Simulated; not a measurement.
# Thickness series of a Mg/MoS2/ZrN junction, part 6 of 7

Aim: the conductance of Mg/MoS2/ZrN junctions as the barrier thickens. The lower electrode is Mg hcp(0001), the upper one ZrN rock salt(111); the barrier is MoS2 3R layers (two layers in the relaxed core). In the first transport cell, after relaxation, the nearest pair of electrode and barrier is Mg–S at 2.58 Å, along the normal, at the lower face and N–S at 3.24 Å, at a slant, too long for a bond, at the upper one. A gap without bonds adds to the barrier. All share a net of side 3.17 Å, which strains the lower electrode by -0.6 %, the upper one by -2.5 % and the barrier by +0.0 %, against typed lattice constants near PBE's. The first steps treat the bulk electrodes alone.

PBE+D3(BJ) DFT, plane waves, PAW files (the session's first sound run).

So far, transmission at the Fermi level (a spin, zone mean): step 5 (T(E) of the junction) 5.7e-4; step 6 (conductance, atomic planes in the barrier 3, gap between the electrodes 8.39 Å) 0.00728; step 7 (conductance, 32 atoms) 5.1e-4. Also channels of the lower lead: step 5 0.882; step 7 0.894.

### Step 8. Conductance, atomic planes in the barrier 9, gap between the electrodes 20.3 Å

Level of this step: PBE DFT, plane waves, PAW files; ballistic transmission by layer matching between semi-infinite leads.

System of this step: Mg/MoS2/ZrN. The cell holds 35 atoms: 11 Mg, 6 S, 3 Mo, 8 N and 7 Zr. Cell: a = 3.170 Å, b = 3.170 Å, c = 77.734 Å, α = 90.0°, β = 90.0°, γ = 120.0°. Regions: left electrode, 11 atoms (11 Mg); barrier, 9 atoms (6 S and 3 Mo); right electrode, 15 atoms (8 N and 7 Zr). Vacuum lies along c.

Barrier layers are added or taken out in the middle, and the relaxed faces stay.

The input, input.yaml:

```yaml
crystal:
  lattice:
    - [3.17, 0.0, 0.0]
    - [-1.585, 2.74530053, 0.0]
    - [0.0, 0.0, 77.7337350376]
  atoms:
    - { symbol: Mg, position: [0.0, 0.0, 0.0900509926] }
    - { symbol: Mg, position: [0.33333333, 0.66666667, 0.1225321804] }
    - { symbol: Mg, position: [0.0, 0.0, 0.1550133682] }
    - { symbol: Mg, position: [0.33333333, 0.66666667, 0.187494556] }
    - { symbol: Mg, position: [0.0, 0.0, 0.2199757437] }
    - { symbol: Mg, position: [0.33333333, 0.66666667, 0.2524569315] }
    - { symbol: Mg, position: [0.0, 0.0, 0.2849381193] }
    - { symbol: Mg, position: [0.33333333, 0.66666667, 0.3174193071] }
    - { symbol: Mg, position: [0.0, 0.0, 0.3499004949] }
    - { symbol: Mg, position: [0.33333333, 0.66666667, 0.3823816827] }
    - { symbol: Mg, position: [0.0, 0.0, 0.4143616553] }
    - { symbol: S, position: [0.0, 0.0, 0.4475908743] }
    - { symbol: Mo, position: [0.66666667, 0.33333333, 0.4678509545] }
    - { symbol: S, position: [0.0, 0.0, 0.4879395044] }
    - { symbol: S, position: [0.66666667, 0.33333333, 0.5244533958] }
    - { symbol: Mo, position: [0.33333333, 0.66666667, 0.5444406041] }
    - { symbol: S, position: [0.66666667, 0.33333333, 0.564529154] }
    - { symbol: S, position: [0.33333333, 0.66666667, 0.6010430454] }
    - { symbol: Mo, position: [0.0, 0.0, 0.6210302537] }
    - { symbol: S, position: [0.33333333, 0.66666667, 0.6411071945] }
    - { symbol: "N", position: [0.66666667, 0.33333333, 0.6754449593] }
    - { symbol: Zr, position: [0.0, 0.0, 0.6867213173] }
    - { symbol: "N", position: [0.33333333, 0.66666667, 0.7038926781] }
    - { symbol: Zr, position: [0.66666667, 0.33333333, 0.7210640389] }
    - { symbol: "N", position: [0.0, 0.0, 0.7382353996] }
    - { symbol: Zr, position: [0.33333333, 0.66666667, 0.7554067604] }
    - { symbol: "N", position: [0.66666667, 0.33333333, 0.7725781212] }
    - { symbol: Zr, position: [0.0, 0.0, 0.789749482] }
    - { symbol: "N", position: [0.33333333, 0.66666667, 0.8069208427] }
    - { symbol: Zr, position: [0.66666667, 0.33333333, 0.8240922035] }
    - { symbol: "N", position: [0.0, 0.0, 0.8412635643] }
    - { symbol: Zr, position: [0.33333333, 0.66666667, 0.8584349251] }
    - { symbol: "N", position: [0.66666667, 0.33333333, 0.8756062858] }
    - { symbol: Zr, position: [0.0, 0.0, 0.8927776466] }
    - { symbol: "N", position: [0.33333333, 0.66666667, 0.9099490074] }
kpoints:
  mp_grid: { grid: [12, 12, 1] }
scf:
  occupations: { method: fermi_dirac, width: 0.1 }
  max_iter: 150
hamiltonian:
  xc: pbe
output:
  transmission:
    kmesh: [30, 30]
    e_range: [-0.26, 0.27]
    de: 0.0375
    leads: [[4, 6], [27, 29]]
```

Launch:

```
$ dft run input.yaml --threads 4 --pin off --max-ram 10240MiB --backend cpu --events-out ev --progress --plain --runs-dir out
```

Numbers of over 12 decimals in the logs are rounded to 6 here.

Log:

```text
[...]
Crystal: 35 atoms, lattice volume = 676.486 Å³
Basis set: ecut = 420 eV, 13183 PW (Γ)
Bands: 191, of which v1, the nominal top of the filled ones, is band 156 counted from 1 (155 counted from 0)
Symmetry: 6 space group operations
[...]
k-points: 19 of 144 (time reversal used)
[...]
channels       : 8.944444e-1 a spin
[...]
slowest decay  : 0.0148 /Å at (0.2333, 0.1000)
[...]
filled         : 30.0 meV under the level at which it is neutral
    channels       : 1.300000e0 a spin
[...]
slowest decay  : 0.1694 /Å at (0.3333, 0.3000)
  junction   : crystal 0 to crystal 1, 19.06 to 61.23 Å
    transmission   : 2.962879e-5 a spin
[...]
resistance     : 4.5786e1 Ω µm² beyond half of each lead's own
[key lines of the parts left out:]
SCF converged after 16 iterations
Free energy (F): -73829.325992 eV
Fermi energy:    8.241626 eV
```

The job ended after 4.7 min (4 threads of Arm Neoverse V2, shared host; peak memory 3.7 GiB; 18 min of CPU time).

One spin. Transmission, zone mean against energy, zero at the Fermi level:

```csv
energy (eV),"transmission, zone mean"
-0.260,3.3e-5
-0.223,3.0e-5
-0.185,1.8e-5
-0.147,1.7e-5
-0.110,1.7e-5
-0.072,1.9e-5
-0.035,2.1e-5
0.003,3.0e-5
0.040,2.3e-5
0.077,2.9e-5
0.115,3.5e-5
0.152,4.1e-5
0.190,5.3e-5
0.228,4.7e-5
0.265,3.8e-5
```

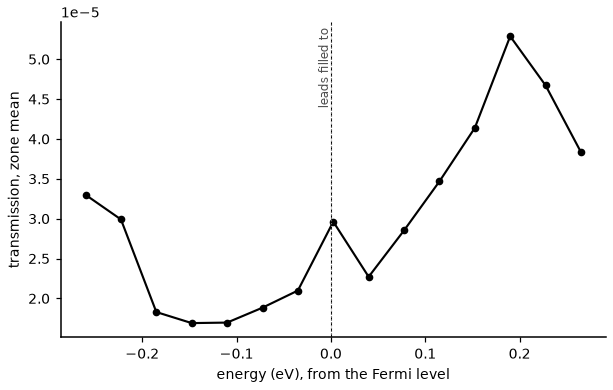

Transmission, zone mean against energy.

G = 2.2e10 S/m² (1/G = 45.8 Ω µm²), 0.043 times the step before of this kind. The largest error estimate is 40 %, from the mesh across the current. In the worse lead the potential repeats within 34 meV, which the program flags as too much for a lead, so G carries that doubt.

### Step 9. Comparing the runs

Times are for 4 threads of Arm Neoverse V2, shared host. The series side by side:

```csv
no.,gap between the electrodes (Å),junction conductance (S/m²),resistance-area product beyond the leads (Ω um²),time,memory (GiB)
1,8.39,6.44e12,0.1542,3.1 min,2.7
2,14.34,5.12e11,1.952,3.8 min,3.2
3,20.3,2.18e10,45.79,4.7 min,3.7
```

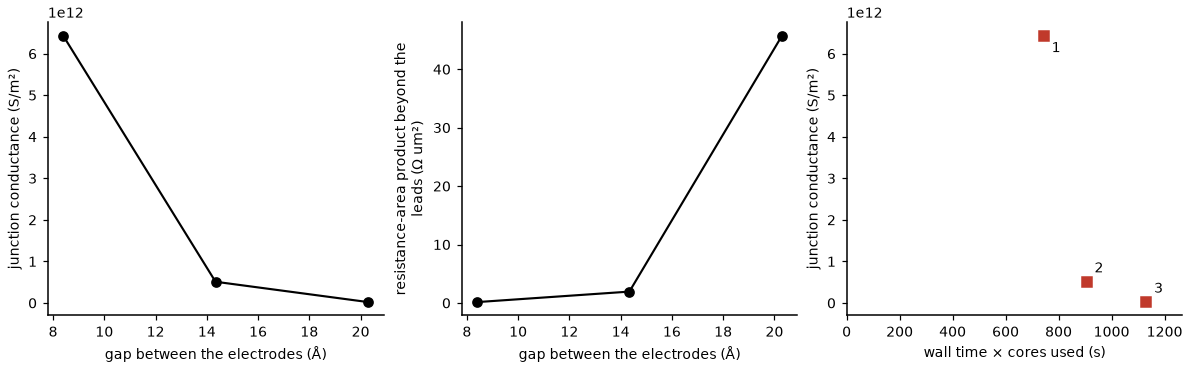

The series as plots; the last panel sets the first result against cost, with the runs numbered as in the table.

The runs together. The transmission, zone mean by energy, zero at the Fermi level:

```csv
energy (eV),8.39,14.34,20.3
-0.260,0.00552,0.00238,3.3e-5
-0.223,0.00578,0.00208,3.0e-5
-0.185,0.00605,0.00107,1.8e-5
-0.147,0.00605,0.00111,1.7e-5
-0.110,0.00622,0.00110,1.7e-5
-0.072,0.00632,7.8e-4,1.9e-5
-0.035,0.00668,5.4e-4,2.1e-5
0.003,0.00728,5.1e-4,3.0e-5
0.040,0.00771,5.8e-4,2.3e-5
0.077,0.00855,5.9e-4,2.9e-5
0.115,0.00887,5.7e-4,3.5e-5
0.152,0.00961,6.6e-4,4.1e-5
0.190,0.0107,8.6e-4,5.3e-5
0.228,0.0113,7.7e-4,4.7e-5
0.265,0.0109,6.4e-4,3.8e-5
```

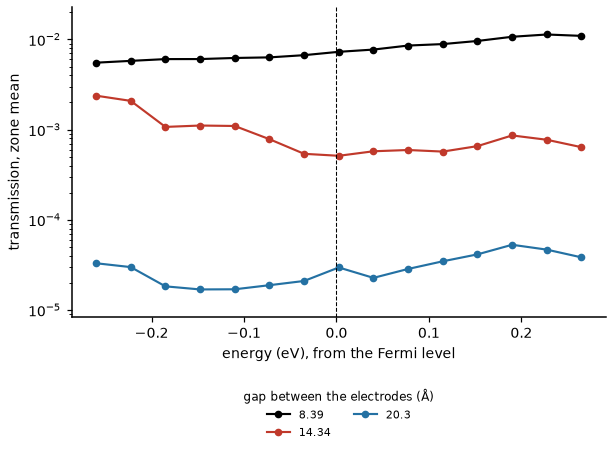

Transmission, zone mean against energy.

### Step 10. Fit against thickness

This step: Fit of the logarithm of the conductance against the barrier's thickness, from PBE DFT, plane waves, PAW files.

No new run: the logarithm is fitted against the thickness.

Numbers from this step:

* decay constant of the conductance: 0.48 Å⁻¹
* r.m.s. misfit of ln G: 0.15

From the end points alone, β = ln(6.44e+12 / 2.18e+10) / 11.91 Å = 5.69 / 11.91 Å = 0.48 Å⁻¹. One end point carries an error estimate of 40 %; a factor of 1.4 on it would move β by 0.03 Å⁻¹.

### Step 11. A check of the settings, 32 atoms: output.transmission.temperature = 400.0

This step: PBE DFT, plane waves, PAW files; ballistic transmission by layer matching between semi-infinite leads; changed: output.transmission.temperature = 400.0.

System of this step: Mg/MoS2/ZrN. The cell holds 32 atoms: 11 Mg, 4 S, 2 Mo, 8 N and 7 Zr. Its edges and angles: a = 3.170 Å, b = 3.170 Å, c = 71.780 Å, α = 90.0°, β = 90.0°, γ = 120.0°. Regions: left electrode, 11 atoms (11 Mg); barrier, 6 atoms (4 S and 2 Mo); right electrode, 15 atoms (8 N and 7 Zr). Vacuum lies along c.

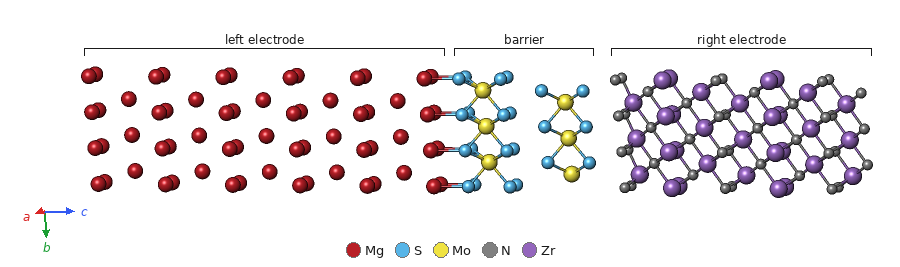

The cell of this step (magnesium red, sulfur blue, molybdenum yellow, nitrogen grey, zirconium purple). Bonds to atoms that aren't drawn are left out. 1×3×1 cells are drawn. Some periodic images of atoms are drawn too.

It is meant to test how the leads' temperature enters. Where the input is shown as a difference, that is against the step before, not the twin.

The input, input.yaml:

```yaml
crystal:
  lattice:
    - [3.17, 0.0, 0.0]
    - [-1.585, 2.74530053, 0.0]
    - [0.0, 0.0, 71.78013551]
  atoms:
    - { symbol: Mg, position: [0.0, 0.0, 0.0975200165] }
    - { symbol: Mg, position: [0.33333333, 0.66666667, 0.1326952642] }
    - { symbol: Mg, position: [0.0, 0.0, 0.1678705119] }
    - { symbol: Mg, position: [0.33333333, 0.66666667, 0.2030457595] }
    - { symbol: Mg, position: [0.0, 0.0, 0.2382210072] }
    - { symbol: Mg, position: [0.33333333, 0.66666667, 0.2733962549] }
    - { symbol: Mg, position: [0.0, 0.0, 0.3085715026] }
    - { symbol: Mg, position: [0.33333333, 0.66666667, 0.3437467502] }
    - { symbol: Mg, position: [0.0, 0.0, 0.3789219979] }
    - { symbol: Mg, position: [0.33333333, 0.66666667, 0.4140972456] }
    - { symbol: Mg, position: [0.0, 0.0, 0.4487297063] }
    - { symbol: S, position: [0.0, 0.0, 0.4847150285] }
    - { symbol: Mo, position: [0.66666667, 0.33333333, 0.5066555235] }
    - { symbol: S, position: [0.0, 0.0, 0.5284102612] }
    - { symbol: S, position: [0.66666667, 0.33333333, 0.5679526936] }
    - { symbol: Mo, position: [0.33333333, 0.66666667, 0.5895976841] }
    - { symbol: S, position: [0.66666667, 0.33333333, 0.6113398498] }
    - { symbol: "N", position: [0.0, 0.0, 0.648525663] }
    - { symbol: Zr, position: [0.33333333, 0.66666667, 0.6607373065] }
    - { symbol: "N", position: [0.66666667, 0.33333333, 0.6793328971] }
    - { symbol: Zr, position: [0.0, 0.0, 0.6979284876] }
    - { symbol: "N", position: [0.33333333, 0.66666667, 0.7165240781] }
    - { symbol: Zr, position: [0.66666667, 0.33333333, 0.7351196687] }
    - { symbol: "N", position: [0.0, 0.0, 0.7537152592] }
    - { symbol: Zr, position: [0.33333333, 0.66666667, 0.7723108497] }
    - { symbol: "N", position: [0.66666667, 0.33333333, 0.7909064403] }
    - { symbol: Zr, position: [0.0, 0.0, 0.8095020308] }
    - { symbol: "N", position: [0.33333333, 0.66666667, 0.8280976213] }
    - { symbol: Zr, position: [0.66666667, 0.33333333, 0.8466932119] }
    - { symbol: "N", position: [0.0, 0.0, 0.8652888024] }
    - { symbol: Zr, position: [0.33333333, 0.66666667, 0.883884393] }
    - { symbol: "N", position: [0.66666667, 0.33333333, 0.9024799835] }
kpoints:
  mp_grid: { grid: [12, 12, 1] }
scf:
  occupations: { method: fermi_dirac, width: 0.1 }
  max_iter: 150
hamiltonian:
  xc: pbe
output:
  transmission:
    kmesh: [12, 12]
    e_range: [-2.5, 2.5]
    de: 0.1
    leads: [[4, 6], [24, 26]]
    temperature: 400.0
  dos: { projected: true, e_range: [-6, 5], de: 0.05 }
  write_potential: true
  write_density: true
  volumetric_format: npy
```

Log:

```text
[...]
Crystal: 32 atoms, lattice volume = 624.674 Å³
Basis set: ecut = 420 eV, 12167 PW (Γ)
Bands: 175, of which v1, the nominal top of the filled ones, is band 143 counted from 1 (142 counted from 0)
Symmetry: 6 space group operations
[...]
k-points: 19 of 144 (time reversal used)
[...]
SCF iter   1: F=—  HF=-67072.251314 eV  |F-HF|=—  |Δ(HF+E_count)|=         —  Δρ=2.52e-2  dr2=2.30e3  ethr=1.77e-3  ⟨swp⟩=10.3  Hψ=16894  notcnv=0  defer=3
[...]
SCF iter  14: F=-67066.607764 eV  HF=-67066.607764 eV  |F-HF|=7.01e-8  |Δ(HF+E_count)|=   6.43e-9  Δρ=1.30e-6  dr2=8.33e-8  ethr=3.50e-11  ⟨swp⟩=20.9  Hψ=13251  notcnv=0
SCF 1 converged in 14 iterations: F = -67066.607764 eV  dr2 = 8.33e-8
[...]
transmission: 130 of 1292 steps passed
transmission: 260 of 1292 steps passed
[...]
transmission: 1292 of 1292 steps passed
[...]
SCF converged after 14 iterations
Free energy (F): -67066.607764 eV
[...]
Internal energy: -67066.249017 eV  (E = F + TS)
E sigma→0 (E₀):  -67066.428390 eV
Entropy (-TS):   -0.358747 eV (-11.211 meV/atom)
Fermi energy:    7.957259 eV
[...]
--- Band table (eV; the first three rows and the last of 19) ---
  k-point 0: bands = [... 139 lower, 7.6307, 7.6307, 7.6494, 7.9891, 7.9891, 8.0219, 8.2081, 8.2279, ... 28 higher]
  k-point 1: bands = [... 139 lower, 7.3730, 7.6181, 7.6859, 7.8664, 8.0151, 8.1324, 8.1596, 8.2927, ... 28 higher]
  k-point 2: bands = [... 139 lower, 7.3103, 7.4708, 7.5617, 7.6146, 7.7751, 8.3733, 8.4227, 8.4569, ... 28 higher]
  k-point 18: bands = [... 139 lower, 7.8441, 7.9054, 7.9055, 8.0427, 8.1841, 8.2446, 8.2935, 8.3433, ... 28 higher]
--- Transmission ---
  basis      : 85 plane waves across, 68 finite elements along
  points     : 19, standing for a mesh of 12 x 12
[...]
channels       : 8.819444e-1 a spin
[...]
slowest decay  : 0.0265 /Å at (0.1667, 0.1667)
[...]
channels       : 1.375000e0 a spin
[...]
slowest decay  : 0.3762 /Å at (0.3333, 0.3333)
  junction   : crystal 0 to crystal 1, 19.06 to 55.59 Å
    transmission   : 5.680765e-4 a spin
[...]
```

It took 2.9 min on 4 threads; peak memory 3.8 GiB; 11 min of CPU time.

This step gave:

```yaml
free_energy: -67066.6078 eV
fermi_energy: 7.957 eV
transmission_at_the_fermi_level_a_spin_zone_mean: 5.68e-4
channels_of_the_lower_lead: 0.8819
channels_of_the_upper_lead: 1.375
potential_step_in_the_upper_lead: 66.2 meV
```

One spin. The transmission, zone mean by energy, zero at the Fermi level:

```csv
energy (eV),"transmission, zone mean"
-2.50,0.0149
-2.40,0.0410
-2.20,0.0676
-2.10,0.0216
-2.00,0.0460
-1.70,0.00613
-1.30,0.0216
-1.00,0.00196
-0.60,9.7e-4
-0.20,3.5e-4
0.00,5.7e-4
0.20,4.5e-4
0.60,0.00157
1.00,0.00283
1.30,0.0155
1.70,0.00842
1.90,0.0569
2.10,0.0140
2.30,0.107
2.50,0.0676
```

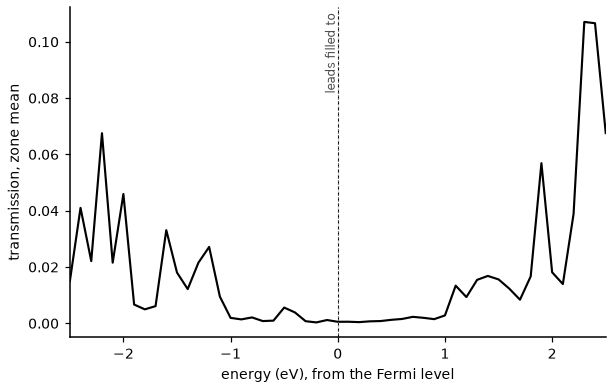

Transmission, zone mean, plotted against energy.

One spin. Open channels, zone mean against energy, zero at the Fermi level:

```csv
energy (eV),lower lead,upper lead
-2.5000,0.840,0.188
-2.3000,0.840,0.312
-2.0000,0.965,0.396
-1.8000,1.05,0.396
-1.5000,1.04,0.646
-1.3000,1.08,0.729
-1.0000,0.965,0.812
-0.8000,0.840,0.896
-0.5000,0.840,1.03
-0.3000,0.840,1.15
0.0000,0.882,1.38
0.2000,0.812,1.33
0.5000,0.979,1.54
0.7000,1.27,1.62
1.0000,1.23,1.83
1.2000,1.23,1.62
1.5000,1.27,2
1.7000,1.34,1.67
2.0000,1.26,2.06
2.2000,1.34,2.01
2.5000,1.55,2.39
```

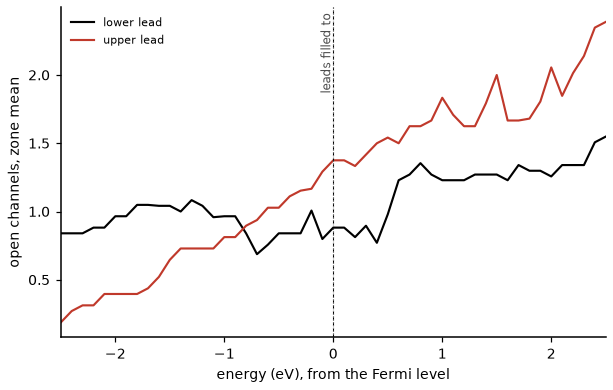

Open channels, zone mean, plotted against energy.

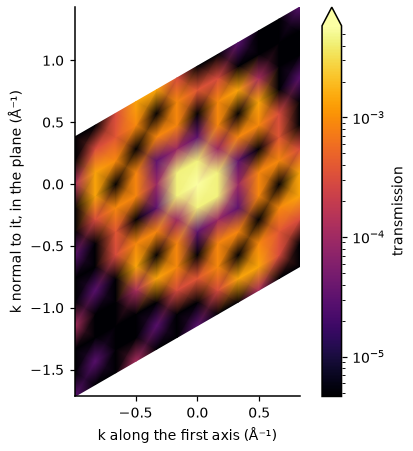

Transmission over k1 and k2. At 0.0000 eV from the Fermi level; zeros and values more than six decades under the largest are shown at that floor.

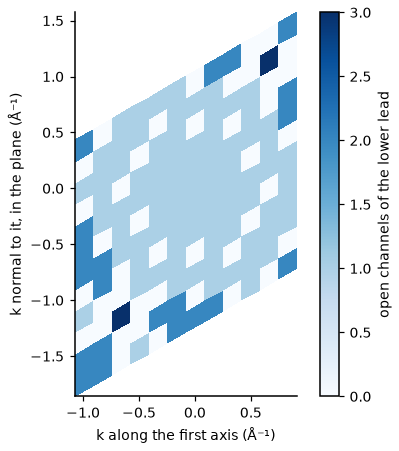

Open channels of the lower lead over k1 and k2. At 0.0000 eV from the Fermi level.

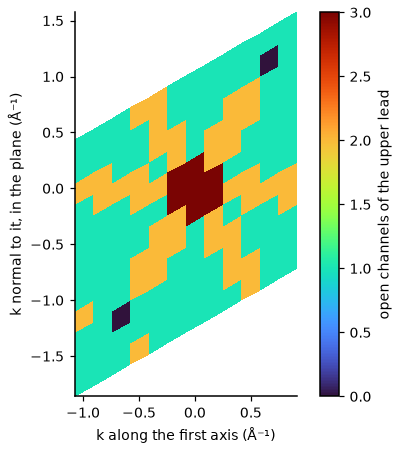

Open channels of the upper lead over k1 and k2. At 0.0000 eV from the Fermi level.

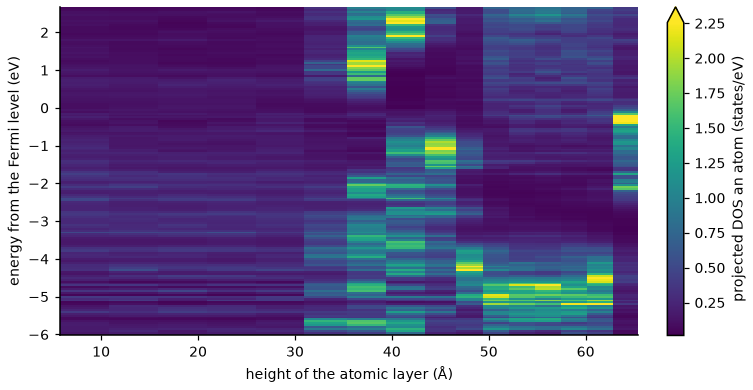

Projected DOS an atom over height of the atomic layer and energy from the Fermi level. Layers: Mg Mg Mg Mg Mg Mg Mg Mg Mg Mg Mg S Mo S S Mo S N Zr N Zr N Zr N Zr N Zr N Zr N Zr N; projections on atoms miss part of the total, and the computed bands can run out at the top of the range; a column is the mean of 2 neighbouring layers, the last of those left over.

The temperature enters the conductance and not T(E) itself. This run's window or step doesn't suffice for the thermal average, so it gives no conductance.

(Part 6 of 7 ends here.)

[Logs are printed without paths, hosts, clocks, repeated set-up lines and the standing remarks that a program may print on its own settings, such as how far it seeks lower states.]

[Hosts, paths, dates, database ids (printed as entryN), source tags and the programs' standing remarks are cut or masked in the printed files.]
